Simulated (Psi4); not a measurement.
# [AlF4]− (fluoroaluminate): a chain of runs, part 2 of 2

Psi4 1.11. The steps go on from the part before.

## Step 4: Doublet neutral AlF4: a structure relaxation at UPBE0/def2-TZVPD (density fitting) (run 3)

File calc.in:

```
memory 1600 MB

molecule molecule1 {
  0 2
  F     -0.101296    -0.294145     1.660145
  Al    -0.000128     0.000102     0.000007
  F     -1.343570     0.895965    -0.496435
  F      0.034629    -1.469930    -0.830971
  F      1.410318     0.867966    -0.332749
  symmetry c1
}

set {
  basis        def2-TZVPD
  reference    uks
  geom_maxiter 50
}

e, wfn = opt('pbe0', return_wfn=True)
```

Command:

```
$ psi4 calc.in calc.out -n 1
```

calc.out:

```text
Psi4 1.11 release

gradient() will perform analytic gradient computation.

   => Loading Basis Set <=

    Name: DEF2-TZVPD
    Role: ORBITAL
    Keyword: BASIS

         ---------------------------------------------------------
                                   SCF
                              UKS Reference
                        1 Threads,   1525 MiB Core
         ---------------------------------------------------------

  ==> Geometry <==

    Molecular point group: c1
    Full point group: C1

    Geometry (in Angstrom), charge = 0, multiplicity = 2:

       Center              X                  Y                   Z               Mass
    ------------   -----------------  -----------------  -----------------  -----------------
         F           -0.101277405550    -0.294145158746     1.660145010811    18.998403162730
         AL          -0.000109405550     0.000101841254     0.000007010811    26.981538530000
         F           -1.343551405550     0.895964841254    -0.496434989189    18.998403162730
         F            0.034647594450    -1.469930158746    -0.830970989189    18.998403162730
         F            1.410336594450     0.867965841254    -0.332748989189    18.998403162730

  Running in c1 symmetry.

  Rotational constants: A =      0.11665  B =      0.11661  C =      0.11660 [cm^-1]
  Rotational constants: A =   3497.14033  B =   3495.91761  C =   3495.67192 [MHz]
  Nuclear repulsion =  239.853229812450166

  Charge       = 0
  Multiplicity = 2
  Electrons    = 49
  Nalpha       = 25
  Nbeta        = 24

  ==> Algorithm <==

  SCF Algorithm Type is DF.
  DIIS enabled.
  MOM disabled.
  Fractional occupation disabled.
  Guess Type is SAD.
  Energy threshold   = 1.00e-08
  Density threshold  = 1.00e-08
  Integral threshold = 1.00e-12

  ==> Primary Basis <==

  Basis Set: DEF2-TZVPD
    Blend: DEF2-TZVPD
    Number of shells: 71
    Number of basis functions: 203
    Number of Cartesian functions: 233
    Spherical Harmonics?: true
    Max angular momentum: 3

  ==> DFT Potential <==

   => LibXC <=

    Version 7.1.2

   => Composite Functional: PBE0 <=

    PBE0 Hyb-GGA Exchange-Correlation Functional

    Deriv               =              1
    GGA                 =           TRUE
    Meta                =          FALSE

    Exchange Hybrid     =           TRUE
    MP2 Hybrid          =          FALSE

   => Exchange Functionals <=

    0.7500   Perdew, Burke & Ernzerhof

   => Exact (HF) Exchange <=

    0.2500               HF

   => Correlation Functionals <=

    1.0000   Perdew, Burke & Ernzerhof

   => LibXC Density Thresholds  <==

    XC_HYB_GGA_XC_PBEH:  1.00E-15

   => Molecular Quadrature <=

    Radial Scheme          =       TREUTLER
    Pruning Scheme         =           NONE
    Nuclear Scheme         =       TREUTLER

    Blocking Scheme        =         OCTREE
    BS radius alpha        =              1
    Pruning alpha          =              1
    Radial Points          =             75
    Spherical Points       =            302
    Total Points           =         110081
    Total Blocks           =            894
    Max Points             =            255
    Max Functions          =            196
    Weights Tolerance      =       1.00E-15

   => Loading Basis Set <=

    Name: (DEF2-TZVPD AUX)
    Role: JKFIT
    Keyword: DF_BASIS_SCF

  ==> Integral Setup <==

  DFHelper Memory: AOs need 0.139 GiB; user supplied 0.646 GiB.
  SCF_SUBTYPE=INCORE selected. In-core MEM_DF algorithm will be used.
  Using in-core AOs.

  ==> MemDFJK: Density-Fitted J/K Matrices <==

    J tasked:                   Yes
    K tasked:                   Yes
    wK tasked:                   No
    Memory [MiB]:               661
    Algorithm:                 Core
    Schwarz Cutoff:           1E-12
    Mask sparsity (%):       3.4653
    Fitting Condition:        1E-10

   => Auxiliary Basis Set <=

  Basis Set: (DEF2-TZVPD AUX)
    Blend: DEF2-UNIVERSAL-JKFIT
    Number of shells: 138
    Number of basis functions: 436
    Number of Cartesian functions: 527
    Spherical Harmonics?: true
    Max angular momentum: 4

  Cached 100.0% of DFT collocation blocks in 0.472 [GiB].

  Minimum eigenvalue in the overlap matrix is 3.2415543759E-04.
  Reciprocal condition number of the overlap matrix is 4.0511560759E-05.
    Using symmetric orthogonalization.

  ==> Pre-Iterations <==

  SCF Guess: Superposition of Atomic Densities via on-the-fly atomic UHF (no occupation information).

   -------------------------
    Irrep   Nso     Nmo
   -------------------------
     A        203     203
   -------------------------
    Total     203     203
   -------------------------

  ==> Iterations <==

                           Total Energy        Delta E     RMS |[F,P]|

[... 4 lines left out ...]
   @DF-UKS iter   4:  -641.62382008164627   -6.81495e-02   2.17353e-04 ADIIS/DIIS
[... 9 lines left out ...]
   @DF-UKS iter  14:  -641.62451809672552   -2.98193e-08   3.28311e-06 DIIS
[... 9 lines left out ...]
   @DF-UKS iter  24:  -641.62451171422845   -9.77707e-11   2.95243e-08 DIIS
[... 17 lines left out ...]
   @S   Observed:                5.000000000E-01
[... 79 lines left out ...]
 Dipole X            :          0.0084075           -0.0000451            0.0083624
[... 272 lines left out ...]
   @DF-UKS iter   0:  -641.62648047396010   -6.41626e+02   2.04292e-04
[... 9 lines left out ...]
   @DF-UKS iter  10:  -641.62498859965558   -4.78860e-09   3.77257e-07 DIIS
[... 9 lines left out ...]
   @DF-UKS iter  20:  -641.62498859286859   -1.58025e-11   4.52588e-09 DIIS
[... 27 lines left out ...]
    One-Electron Energy =               -1374.3444494673271947
[... 121 lines left out ...]
	                                 ==> Convergence Check <==
[... 121 lines left out ...]
   @DF-UKS iter   4:  -641.62618022102731   -2.95397e-04   8.37288e-05 DIIS
[... 9 lines left out ...]
   @DF-UKS iter  14:  -641.62642806541078   -3.85285e-10   3.38107e-08 DIIS
[... 9 lines left out ...]
  Energy and wave function converged.
[... 27 lines left out ...]
    Two-Electron Energy =                 540.2560144851929635
[... 122 lines left out ...]
	Measures of convergence in internal coordinates in au.
[... 120 lines left out ...]
   @DF-UKS iter   5:  -641.62905047646996   -3.21845e-04   4.45671e-05 DIIS
[... 9 lines left out ...]
   @DF-UKS iter  15:  -641.62922906696622   -1.79597e-08   7.73165e-08 DIIS
[... 17 lines left out ...]
   @S   Observed:                5.000000000E-01
[... 42 lines left out ...]
 Dipole X            :          0.0184483           -0.0018892            0.0165591
[... 210 lines left out ...]
   @DF-UKS iter   0:  -641.45315175303108   -6.41453e+02   4.01403e-03
[... 9 lines left out ...]
   @DF-UKS iter  10:  -641.59026935287841   -5.61214e-07   9.43615e-07 DIIS
[... 17 lines left out ...]
   @S^2 Expected:                7.500000000E-01
[... 19 lines left out ...]
    Empirical Dispersion Energy =           0.0000000000000000
[... 127 lines left out ...]
	  Convergence Criteria     1.00e-06 *    3.00e-04 *             o    1.20e-03 *             o
[... 115 lines left out ...]
   @DF-UKS iter   7:  -641.61803922637921   -3.62724e-07   1.51279e-06 DIIS
[... 17 lines left out ...]
   @S   Expected:                5.000000000E-01
[... 19 lines left out ...]
    Total Energy =                       -641.6180396329602900
[... 232 lines left out ...]
                           Total Energy        Delta E     RMS |[F,P]|
[... 10 lines left out ...]
   @DF-UKS iter   9:  -641.64055677521912   -4.76464e-08   2.15001e-07 DIIS
[... 18 lines left out ...]
    Final Occupation by Irrep:
[... 41 lines left out ...]
 Dipole Y            :          0.4973841           -0.0872622            0.4101218
[... 210 lines left out ...]
   @DF-UKS iter   1:  -641.63561019705514   -3.53152e-03   2.64931e-04 ADIIS/DIIS
[... 9 lines left out ...]
   @DF-UKS iter  11:  -641.63684683774295   -1.39835e-11   5.68421e-09 DIIS
[... 27 lines left out ...]
    One-Electron Energy =               -1381.1355493163482606
[... 121 lines left out ...]
	                                 ==> Convergence Check <==
[... 121 lines left out ...]
   @DF-UKS iter   4:  -641.64276368607841   -1.51866e-05   1.61559e-05 DIIS
[... 17 lines left out ...]
   @S^2 Expected:                7.500000000E-01
[... 19 lines left out ...]
    Empirical Dispersion Energy =           0.0000000000000000
[... 127 lines left out ...]
	  Convergence Criteria     1.00e-06 *    3.00e-04 *             o    1.20e-03 *             o
[... 109 lines left out ...]
   @DF-UKS iter   7:  -641.64437117234445   -3.95371e-07   2.31397e-06 DIIS
[... 17 lines left out ...]
   @S   Observed:                5.000000000E-01
[... 42 lines left out ...]
 Dipole X            :          0.0164030           -0.0031302            0.0132728
[... 204 lines left out ...]
   @DF-UKS iter   0:  -641.64431079666269   -6.41644e+02   5.29349e-05
[... 9 lines left out ...]
  Energy and wave function converged.
[... 27 lines left out ...]
    Two-Electron Energy =                 540.4191313829084038
[... 122 lines left out ...]
	Measures of convergence in internal coordinates in au.
[... 103 lines left out ...]
   @DF-UKS iter   5:  -641.64437585921587   -2.92857e-10   6.70529e-08 DIIS
[... 17 lines left out ...]
   @S   Observed:                5.000000000E-01
[... 38 lines left out ...]
    Final Occupation by Irrep:
              A
    DOCC [    24 ]
    SOCC [     1 ]
    NA   [    25 ]
    NB   [    24 ]

  @DF-UKS Final Energy:  -641.64437585943438

   => Energetics <=

    Nuclear Repulsion Energy =            243.0315337875760804
    One-Electron Energy =               -1379.5201108915991881
    Two-Electron Energy =                 540.3817828994814363
    DFT Exchange-Correlation Energy =     -45.5375816548927190
    Empirical Dispersion Energy =           0.0000000000000000
    VV10 Nonlocal Energy =                  0.0000000000000000
    Total Energy =                       -641.6443758594343763

  UHF NO Occupations:
  HONO-2 :   23  A 1.9998399
  HONO-1 :   24  A 1.9974541
  HONO-0 :   25  A 1.0000000
  LUNO+0 :   26  A 0.0025459
  LUNO+1 :   27  A 0.0001601
  LUNO+2 :   28  A 0.0001514
  LUNO+3 :   29  A 0.0000909

Computation Completed

Properties will be evaluated at   0.000000,   0.000000,   0.000000 [a0]

Properties computed using the SCF density matrix

 Multipole Moments:

 ------------------------------------------------------------------------------------
     Multipole            Electronic (a.u.)      Nuclear  (a.u.)        Total (a.u.)
 ------------------------------------------------------------------------------------

 L = 1.  Multiply by 2.5417464519 to convert [e a0] to [Debye]
 Dipole X            :          0.0170210           -0.0031756            0.0138454
 Dipole Y            :          0.4368813           -0.0906621            0.3462192
 Dipole Z            :         -0.2052910            0.0426258           -0.1626652
 Magnitude           :                                                    0.3827786

 ------------------------------------------------------------------------------------

	total time  =          8 seconds =       0.13 minutes

         ------------------------------------------------------------
                                   SCF GRAD
         ------------------------------------------------------------

  ==> Geometry <==

    Molecular point group: c1
    Full point group: C1

    Geometry (in Angstrom), charge = 0, multiplicity = 2:

       Center              X                  Y                   Z               Mass
    ------------   -----------------  -----------------  -----------------  -----------------
         F           -0.105651390936    -0.336967583811     1.727282695908    18.998403162730
         AL          -0.007701560921    -0.219876109895     0.103377235550    26.981538530000
         F           -0.948950140161     1.109148568593    -0.575493823531    18.998403162730
         F            0.034010531835    -1.549217461218    -0.840807914774    18.998403162730
         F            1.031528758660     1.089304601295    -0.457797342129    18.998403162730

  Nuclear repulsion =  243.031533787576080

   => Molecular Quadrature <=

    Radial Scheme          =       TREUTLER
    Pruning Scheme         =           NONE
    Nuclear Scheme         =       TREUTLER

    Blocking Scheme        =         OCTREE
    BS radius alpha        =              1
    Pruning alpha          =              1
    Radial Points          =             75
    Spherical Points       =            302
    Total Points           =         110112
    Total Blocks           =            876
    Max Points             =            256
    Max Functions          =            196
    Weights Tolerance      =       1.00E-15

  -Total Gradient:
     Atom            X                  Y                   Z
    ------   -----------------  -----------------  -----------------
       1       -0.000003190386     0.000187323986    -0.000072689346
       2        0.000153468696     0.000143309142    -0.000058612302
       3       -0.000092530826     0.000248982628    -0.000129437253
       4       -0.000008840206     0.000175639666    -0.000098995772
       5       -0.000015011044     0.000114621053    -0.000048540803

	total time  =          2 seconds =       0.03 minutes

    			-----------------------------------------

    			 OPTKING 3.0: for geometry optimizations

    			        with contributions from

    			-----------------------------------------

	                            ===> Fragment 1 <==

	 Z (Atomic Numbers)          Masses                          Geom
	       9.000000            18.998403         -0.19965219 -0.63677645  3.26409124
	      13.000000            26.981539         -0.01455384 -0.41550563  0.19535466
	       9.000000            18.998403         -1.79325587  2.09598703 -1.08752571
	       9.000000            18.998403          0.06427059 -2.92759671 -1.58889668
	       9.000000            18.998403          1.94930684  2.05848736 -0.86511160

	 - Coordinate -           - BOHR/RAD -       - ANG/DEG -
	 R(1,2)           =         3.082266           1.631065
	 R(2,3)           =         3.334240           1.764404
	 R(2,4)           =         3.082267           1.631065
[... 18 lines of this table left out ...]
	 O(5,2,3,4)       =        -1.089865         -62.444644

	        --- Internal Coordinate Step in ANG or DEG, aJ/ANG or AJ/DEG ---
	-------------------------------------------------------------------------------
	           Coordinate      Previous         Force          Change          New
	           ----------      --------        ------          ------        ------
	               R(1,2)       1.63107       -0.00007       -0.00000       1.63106
	               R(2,3)       1.76440       -0.00105       -0.00026       1.76414
	               R(2,4)       1.63107       -0.00007       -0.00000       1.63106
[... 18 lines of this table left out ...]
	           O(5,2,3,4)     -62.44464        0.00000        0.00596     -62.43869
	-------------------------------------------------------------------------------

	                                 ==> Convergence Check <==

	Measures of convergence in internal coordinates in au.

	Criteria marked as inactive (o), active & met (*), and active & unmet ( ).

	----------------------------------------------------------------------------------------------
	   Step    Total Energy     Delta E     Max Force     RMS Force      Max Disp      RMS Disp
	----------------------------------------------------------------------------------------------
	  Convergence Criteria     1.00e-06 *    3.00e-04 *             o    1.20e-03 *             o
	----------------------------------------------------------------------------------------------
	    12    -641.64437586    2.11e-07 *    1.28e-04 *    3.36e-05 o    5.33e-04 *    2.48e-04 o  ~
	----------------------------------------------------------------------------------------------

Next Geometry in Ang
	Fragment 1 (Ang)

	    F  -0.1057052730  -0.3372576472   1.7271771911
	   Al  -0.0077925644  -0.2197361736   0.1033036954
	    F  -0.9487669271   1.1092001189  -0.5754443834
	    F   0.0340120245  -1.5493310967  -0.8405177661
	    F   1.0314889384   1.0895168137  -0.4579578861

    Final optimized geometry and variables:
    Molecular point group: c1
    Full point group: C1

    Geometry (in Angstrom), charge = 0, multiplicity = 2:

    F           -0.105651390936    -0.336967583811     1.727282695908
    AL          -0.007701560921    -0.219876109895     0.103377235550
    F           -0.948950140161     1.109148568593    -0.575493823531
    F            0.034010531835    -1.549217461218    -0.840807914774
    F            1.031528758660     1.089304601295    -0.457797342129

    Psi4 run time: 0:03:18.51

[set-up sections that repeat, and orbital energies of the middle runs, are left out above]
```

Standard output:

```text
Optimizer: Optimization complete!
```

Run time: 3.3 min. Hardware: 1 thread of AMD EPYC 9R45 (Zen 5), shared host; peak memory 1 GiB.

Steps, from the record of the run:

```csv
step,energy from the first frame kept (eV),largest force (eV/Å)
0,0.0000,0.6847
1,-0.0130,0.6608
2,-0.0521,0.5539
3,-0.1284,0.7868
4,0.9318,4.0589
5,0.1761,3.1342
6,-0.4366,1.4995
7,-0.3357,1.6773
8,-0.4971,1.3340
9,-0.5404,0.0301
10,-0.5405,0.0232
11,-0.5405,0.0152
```

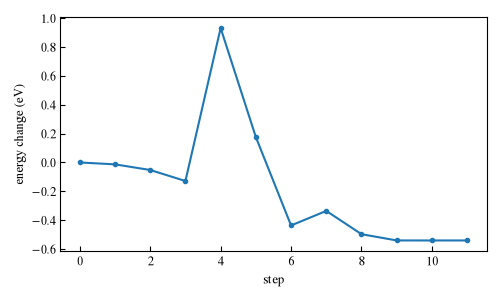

Energy along the run.

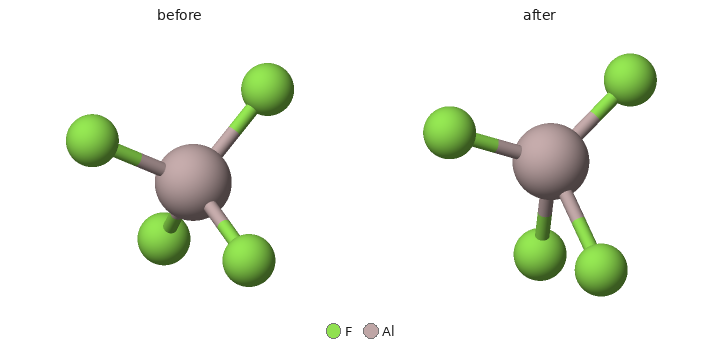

Before and after, at one scale.

After the run. Bond lengths: F1–Al2 1.631 Å, Al2–F3 1.764 Å, Al2–F4 1.631 Å, Al2–F5 1.763 Å. Angles: F1–Al2–F3 113.9°, F1–Al2–F4 121.3°, F1–Al2–F5 113.9°, F3–Al2–F4 113.9°, F3–Al2–F5 68.4°, F4–Al2–F5 113.9°.

## Step 5: What came out

What follows sums up all 2 parts.

```
                                                                     quantity          value
                              run 1, PBE0/def2-TZVPD: total energy at the end  -641.91135 Eh
                                          run 1, PBE0/def2-TZVPD: HOMO energy       -5.43 eV
                                          run 1, PBE0/def2-TZVPD: LUMO energy        3.96 eV
run 1, PBE0/def2-TZVPD: HOMO–LUMO gap (to an unbound level, set by the basis)        9.38 eV
                                    doublet neutral AlF4, run 2: total energy  -641.62451 Eh
                                   doublet neutral AlF4, run 2: dipole moment         0.63 D
              doublet neutral AlF4, run 2: HOMO energy (highest over α and β)      -11.64 eV
               doublet neutral AlF4, run 2: LUMO energy (lowest over α and β)      -10.20 eV
                                            doublet neutral AlF4, run 2: ⟨S²⟩          0.757
                         doublet neutral AlF4, run 3: total energy at the end  -641.64438 Eh
                                   doublet neutral AlF4, run 3: dipole moment         0.97 D
              doublet neutral AlF4, run 3: HOMO energy (highest over α and β)      -11.78 eV
               doublet neutral AlF4, run 3: LUMO energy (lowest over α and β)       -8.07 eV
                                            doublet neutral AlF4, run 3: ⟨S²⟩          0.756
     adiabatic ionisation energy (to the doublet neutral, no zero-point term)       7.265 eV
```

**Reading.** The adiabatic ionisation energy (to the doublet neutral, no zero-point term) is 7.26 eV (168 kcal/mol). The optimisation (run 1, PBE0/def2-TZVPD) took 2 steps and changed the energy by +0.000 eV. The optimisation (doublet neutral AlF4, run 3) took 12 steps and changed the energy by -0.541 eV.
